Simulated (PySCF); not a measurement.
# C5H3F3S2: runs on many settings

Which settings matter for C5H3F3S2 (`FC(F)(F)c1ccc(S)s1`), and how do bad ones show?

Computed with PySCF 2.14.0, with density-fitted response routines of our own, on a single molecule, in the gas phase or a continuum. Atoms count from 0, in the outputs and in this text.

## 1. The starting structure

13 atoms, charge 0, multiplicity 1; geometry from: GFN2-xTB.

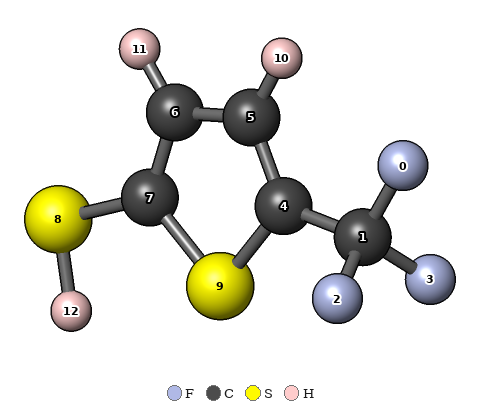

The starting geometry (fluorine light blue, carbon dark grey, sulfur yellow, hydrogen pink), atoms numbered.

## 2. Nuclear shieldings: PBE0/pcSseg-1

What the job is given:

```
{"job": {"kind": "nmr", "xc": "PBE0", "basis": "pcSseg-1"}, "charge": 0, "multiplicity": 1}
F     -2.975597    -0.414599     0.361758
C     -2.128132     0.618239     0.259812
F     -2.341943     1.397232     1.337443
F     -2.534288     1.343319    -0.799945
C     -0.720984     0.161484     0.145076
C     -0.265380    -1.124358     0.136334
C      1.132662    -1.205166     0.013357
C      1.721815     0.024907    -0.069907
S      3.435833     0.331425    -0.230953
S      0.563725     1.312656     0.001583
H     -0.913192    -1.978257     0.215699
H      1.683925    -2.126136    -0.013428
H      3.337168     1.659740    -0.253147
```

With the program's defaults for keys left out, this is: GIAO PBE0/pcSseg-1 NMR shielding, non-relativistic, gas phase.

On the command line:

```
> OMP_NUM_THREADS=1 python probes_run.py task.json out
```

This one command runs all jobs of the session in turn.

The program printed:

```text
coarse grid: 13800 points
cycle   1  E = -1287.1492616106  dE =  1.988e+00  |g| = 9.141e-01  |ddm| = 3.998e+00
cycle   2  E = -1286.9698380567  dE =  1.794e-01  |g| = 1.399e+00  |ddm| = 1.408e+00
cycle   3  E = -1287.2946073004  dE = -3.248e-01  |g| = 1.166e-01  |ddm| = 9.925e-01
cycle   4  E = -1287.2966580958  dE = -2.051e-03  |g| = 7.973e-02  |ddm| = 2.035e-01
cycle   5  E = -1287.2982586584  dE = -1.601e-03  |g| = 1.538e-02  |ddm| = 8.484e-02
cycle   6  E = -1287.2983060227  dE = -4.736e-05  |g| = 6.867e-03  |ddm| = 2.184e-02
cycle   7  E = -1287.2983174996  dE = -1.148e-05  |g| = 1.679e-03  |ddm| = 7.964e-03
cycle   8  E = -1287.2983180825  dE = -5.829e-07  |g| = 4.044e-04  |ddm| = 2.067e-03
final grid: 130464 points
cycle   9  E = -1287.3815380094  dE = -3.745e-05  |g| = 1.066e-02  |ddm| = 3.587e-02
cycle  10  E = -1287.3814982884  dE =  3.972e-05  |g| = 1.650e-02  |ddm| = 2.772e-02
cycle  11  E = -1287.3815644275  dE = -6.614e-05  |g| = 1.236e-03  |ddm| = 1.900e-02
cycle  12  E = -1287.3815647905  dE = -3.630e-07  |g| = 4.931e-04  |ddm| = 2.106e-03
cycle  13  E = -1287.3815648445  dE = -5.395e-08  |g| = 1.297e-04  |ddm| = 5.552e-04
cycle  14  E = -1287.3815648480  dE = -3.552e-09  |g| = 3.252e-05  |ddm| = 1.469e-04
cycle  15  E = -1287.3815648482  dE = -2.253e-10  |g| = 1.282e-05  |ddm| = 4.593e-05
converged SCF energy = -1287.3815648482

GIAO shielding tensors (ppm)
atom      isotropic    diamagn.    paramagn.     s11        s22        s33       span
  0 F      260.278     472.486    -212.208    181.321    246.380    353.132    171.812
  1 C       55.846     236.981    -181.136     51.760     55.173     60.604      8.845
  2 F      230.730     471.790    -241.059    149.916    214.906    327.369    177.453
  3 F      230.745     472.231    -241.485    149.905    214.956    327.374    177.469
  4 C       50.860     269.193    -218.332    -12.610     51.730    113.461    126.071
  5 C       51.163     248.950    -197.786    -24.598     30.602    147.486    172.084
  6 C       60.639     250.753    -190.115    -17.799     54.448    145.267    163.067
  7 C       36.085     268.350    -232.264    -44.751     30.789    122.218    166.969
  8 S      521.129    1052.873    -531.744    265.839    511.925    785.623    519.784
  9 S      256.160    1058.057    -801.897     83.982    333.673    350.825    266.842
 10 H       24.292      31.439      -7.147     20.715     24.317     27.845      7.130
 11 H       24.924      31.051      -6.127     21.189     25.009     28.575      7.386
 12 H       27.498      28.250      -0.753     19.559     27.711     35.222     15.663
```

Wall time 63 s (1 thread of Arm Neoverse N1, shared host); peak memory 0.91 GiB.

Shifts follow as δ = σ(reference) − σ, with reference shieldings (ppm) from runs at the same level and on the same kind of geometry: ¹H TMS 31.72, ¹³C TMS 186.9, ¹⁹F CFCl3 170.9, ³³S CS2 504. The references are single molecules in the gas phase, so shifts against H2O, NH3, PH3, H3PO4 or CFCl3 are not on the usual liquid scales and can be off by tens of ppm. Atoms listed in one row are averaged.

| atoms | environment | σ (ppm) | δ (ppm) | δ scaled to CDCl3 |
| --- | --- | --- | --- | --- |
| C7 | aromatic carbon bearing sulfur | 36.1 | 150.8 | 136.5 |
| C4 | substituted aromatic carbon next to the ring sulfur | 50.9 | 136.1 | 126.5 |
| C5 | aromatic CH | 51.2 | 135.8 | 130.6 |
| C1 | CF3 carbon | 55.8 | 131.1 | 126.0 |
| C6 | aromatic CH | 60.6 | 126.3 | 121.3 |
| H10 | hydrogen on an aromatic CH | 24.29 | 7.42 | 7.11 |
| H11 | hydrogen on an aromatic CH | 24.92 | 6.79 | 6.51 |
| H12 | hydrogen on a thiol sulfur | 27.50 | 4.22 | – |
| F0, F2, F3 | fluorine of a CF3 group | 240.6 | -69.6 | – |
| S9 | aromatic ring sulfur | 256 | 248 | – |
| S8 | thiol sulfur | 521 | -17 | – |

The scaled column applies a straight-line fit of computed shieldings to shifts measured in CDCl3, with any fitted terms for Cl, Br or S neighbours; 19F shifts take a fit of their own (root-mean-square error 0.16 ppm for H, 1.9 ppm for C).

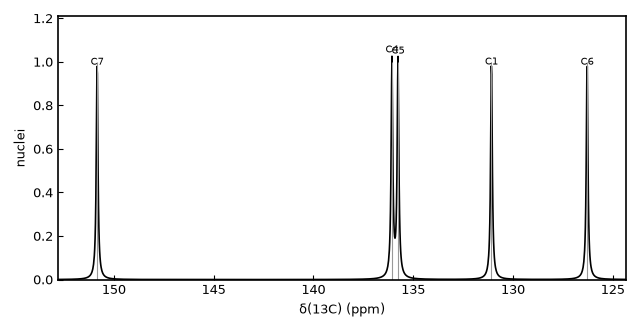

¹³C lines at the computed shifts, without couplings. Lines are broadened to a width of 0.10 ppm (Lorentzian).

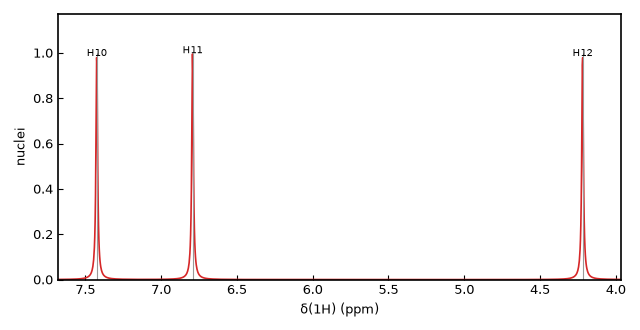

¹H lines at the computed shifts, without couplings. Lines are broadened to a width of 0.01 ppm (Lorentzian).

The run also stored atomic charges by several schemes (e):

| atoms | Mulliken | IAO | Hirshfeld | ESP fit |
| --- | --- | --- | --- | --- |
| F0, F2, F3 | -0.27 | -0.28 | -0.10 | -0.22 |
| C1 | 0.96 | 0.80 | 0.25 | 0.69 |
| C4 | -0.60 | -0.23 | -0.08 | -0.06 |
| C5 | 0.05 | -0.15 | -0.06 | -0.39 |
| C6 | 0.03 | -0.20 | -0.08 | 0.07 |
| C7 | -0.50 | -0.25 | -0.04 | -0.23 |
| S8 | 0.09 | 0.07 | 0.00 | -0.16 |
| S9 | 0.42 | 0.35 | 0.12 | 0.07 |

IAO charges:

F0 -0.28; C1 0.80; F2 -0.28; F3 -0.28; C4 -0.23; C5 -0.15; C6 -0.20; C7 -0.25; S8 0.07; S9 0.35; H10 0.18; H11 0.17; H12 0.10

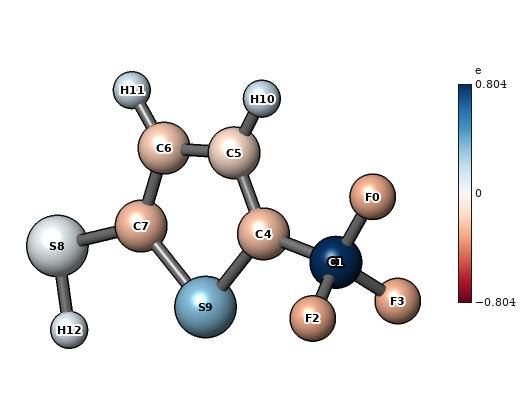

IAO charges, as colours on the atoms.

Mayer bond orders: F0–C1 1.00, C1–F2 1.00, C1–F3 1.00, C1–C4 0.99, C4–C5 1.54, C5–C6 1.29, C6–C7 1.50, C7–S8 1.07, C7–S9 1.12, S9–C4 1.10.

Ring of atoms C4, C5, C6, C7, S9: NICS(0) -11.6, NICS(1) -10.0, NICS(1)zz -21.6 ppm (means of both faces).

Orbitals, density, ELF and potential are computed afterwards from the orbital file.

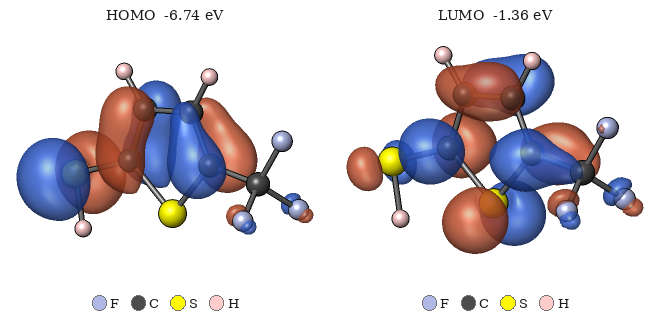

Frontier orbitals at PBE0/pcSseg-1; each surface holds 70 % of the orbital's density, blue and red mark the sign.

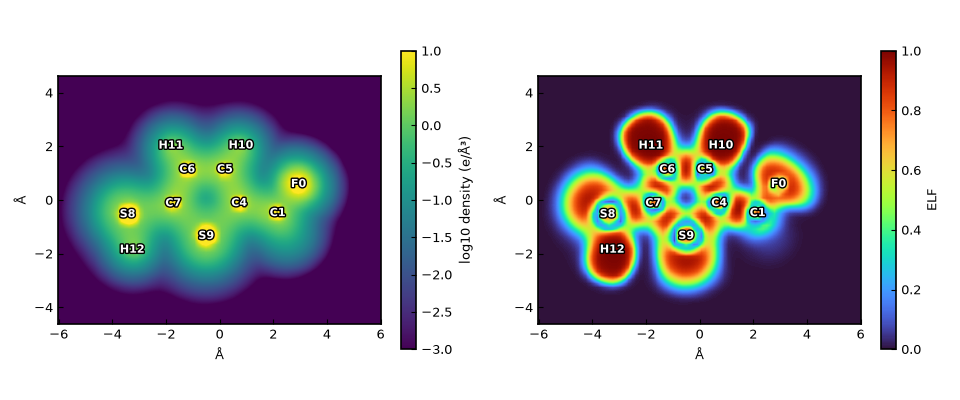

Density (left) and ELF (right) in a plane through or near 11 of the atoms.

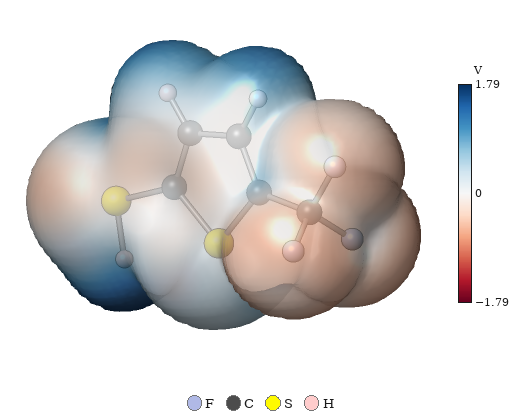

The potential that a unit positive charge feels on the 0.002 e/bohr³ surface, from -0.64 V near F2 to 1.79 V near H12.

## 3. Excited states and response: PBE0/def2-SVPD

The job, as its differences from that of step 2:

```diff
@@ -1,2 +1,2 @@
-{"job": {"kind": "nmr", "xc": "PBE0", "basis": "pcSseg-1"}, "charge": 0, "multiplicity": 1}
+{"job": {"kind": "uv", "xc": "PBE0", "basis": "def2-SVPD", "nstates": 6, "ntriplets": 2}, "charge": 0, "multiplicity": 1}
 F     -2.975597    -0.414599     0.361758
```

With the program's defaults for keys left out, this is: TDDFT PBE0/def2-SVPD, vertical, gas phase, core orbitals frozen in the response.

The program printed:

```text
coarse grid: 13800 points
cycle   1  E = -1286.6074040887  dE =  1.913e+00  |g| = 8.598e-01  |ddm| = 8.230e+00
cycle   2  E = -1286.4398450072  dE =  1.676e-01  |g| = 1.308e+00  |ddm| = 3.831e+00
cycle   3  E = -1286.7431628969  dE = -3.033e-01  |g| = 1.196e-01  |ddm| = 2.603e+00
cycle   4  E = -1286.7458036804  dE = -2.641e-03  |g| = 7.114e-02  |ddm| = 4.711e-01
cycle   5  E = -1286.7470948669  dE = -1.291e-03  |g| = 1.629e-02  |ddm| = 1.940e-01
cycle   6  E = -1286.7471506572  dE = -5.579e-05  |g| = 6.778e-03  |ddm| = 5.353e-02
cycle   7  E = -1286.7471622833  dE = -1.163e-05  |g| = 1.550e-03  |ddm| = 1.973e-02
cycle   8  E = -1286.7471628172  dE = -5.339e-07  |g| = 3.686e-04  |ddm| = 5.758e-03
final grid: 130464 points
cycle   9  E = -1286.8853164896  dE = -2.869e-05  |g| = 1.087e-02  |ddm| = 1.659e-01
cycle  10  E = -1286.8852721480  dE =  4.434e-05  |g| = 1.691e-02  |ddm| = 5.866e-02
cycle  11  E = -1286.8853451567  dE = -7.301e-05  |g| = 1.377e-03  |ddm| = 4.700e-02
cycle  12  E = -1286.8853456667  dE = -5.100e-07  |g| = 4.643e-04  |ddm| = 6.313e-03
cycle  13  E = -1286.8853457147  dE = -4.802e-08  |g| = 1.169e-04  |ddm| = 1.322e-03
cycle  14  E = -1286.8853457181  dE = -3.389e-09  |g| = 3.373e-05  |ddm| = 4.147e-04
cycle  15  E = -1286.8853457184  dE = -2.676e-10  |g| = 1.185e-05  |ddm| = 1.287e-04
converged SCF energy = -1286.8853457184

Static polarisability (au): isotropic 99.692, principal 65.824 97.568 135.685

Singlet excitations
state   eV       nm        f      main configurations
  1   4.5127    274.7   0.00029   H->L+1 0.98
  2   4.6434    267.0   0.22988   H->L 0.97
  3   5.6363    220.0   0.00511   H->L+2 0.85
  4   5.6751    218.5   0.04808   H-1->L 0.78, H->L+4 0.20
  5   5.7893    214.2   0.00030   H-1->L+1 0.94
  6   6.0349    205.4   0.00970   H->L+3 0.84, H->L+2 0.09

Triplet excitations (Tamm-Dancoff, eV): 3.1704 4.2447
```

Run time: 98 s. Hardware: 1 thread of Arm Neoverse N1, shared host; peak memory 1 GiB.

Frontier orbitals and where they lie:

| orbital | eV | atoms |
| --- | --- | --- |
| HOMO−3 | -10.50 | S8 44 %, S9 20 %, C7 16 % |
| HOMO−2 | -9.22 | S8 39 %, C7 19 %, C4 16 % |
| HOMO−1 | -8.08 | S9 45 %, C6 18 %, C5 17 % |
| HOMO | -6.77 | S8 36 %, C4 18 %, C7 16 % |
| LUMO | -1.46 | C7 20 %, S9 20 %, C4 18 % |
| LUMO+1 | -0.85 | S9 34 %, S8 29 %, H12 16 % |
| LUMO+2 | 0.16 | S8 60 %, C7 12 %, S9 11 % |

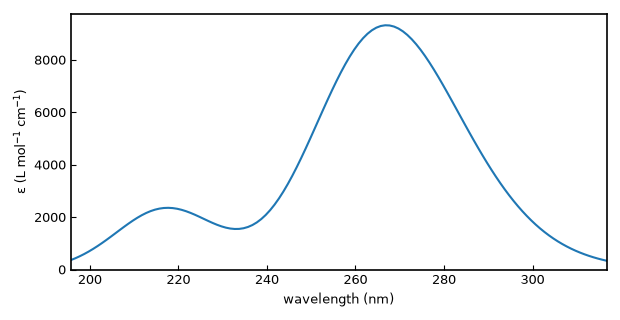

Absorption spectrum: each of the 6 states is a Gaussian band of 0.4 eV half-width at 1/e. Beyond the last state computed it falls off for lack of states.

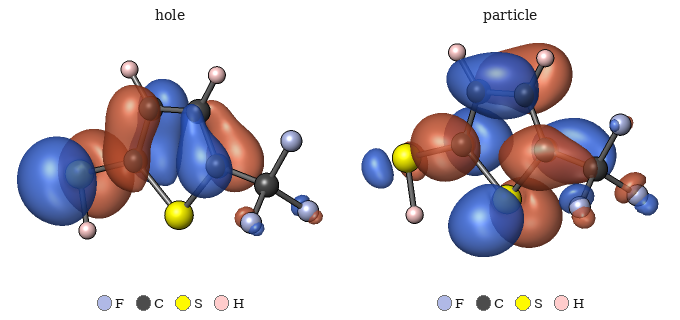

Leading natural transition orbitals of singlet state 2: the electron leaves the hole (left) for the particle orbital (right).

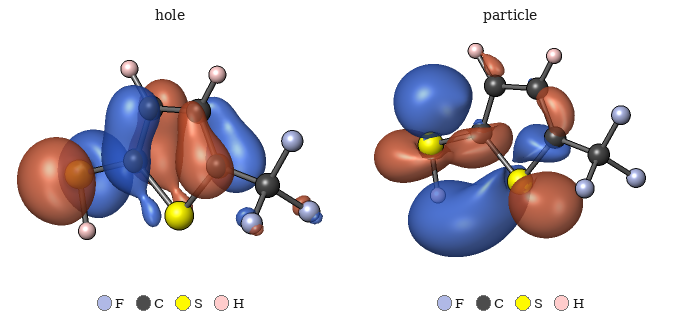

Leading natural transition orbitals of singlet state 1: the electron leaves the hole (left) for the particle orbital (right).

Ground-state properties from the same run:

| property | computed |
| --- | --- |
| dipole moment (D) | 2.54 |
| polarisability (Å³) | 14.77 |
| HOMO–LUMO gap (eV) | 5.32 |
| −ε(HOMO) (eV) | 6.77 |

## 4. TDDFT and polarisability: PBE0/cc-pVDZ-PP

The job, as its differences from that of step 3:

```diff
@@ -1,2 +1,2 @@
-{"job": {"kind": "uv", "xc": "PBE0", "basis": "def2-SVPD", "nstates": 6, "ntriplets": 2}, "charge": 0, "multiplicity": 1}
+{"job": {"kind": "uv", "xc": "PBE0", "basis": "cc-pVDZ-PP", "nstates": 25, "ntriplets": 5, "tda": false, "scf": {"max_cycle": 94}}, "charge": 0, "multiplicity": 3}
 F     -2.975597    -0.414599     0.361758
```

Method: PBE0/cc-pVDZ-PP.

The program printed:

```text
KeyError: 'Element f (Z=9) not found in basis cc-pVDZ-PP version 0'
```

Wall time 0.02 s (1 thread of Arm Neoverse N1, shared host).

Why it failed: The basis cc-pVDZ-PP has no functions for an element of the molecule, so the input was refused before any integral. Besides, the multiplicity was changed in this input. The remedy is to choose a basis that covers all elements, and undo the other change.

[end of part 1 of 2]
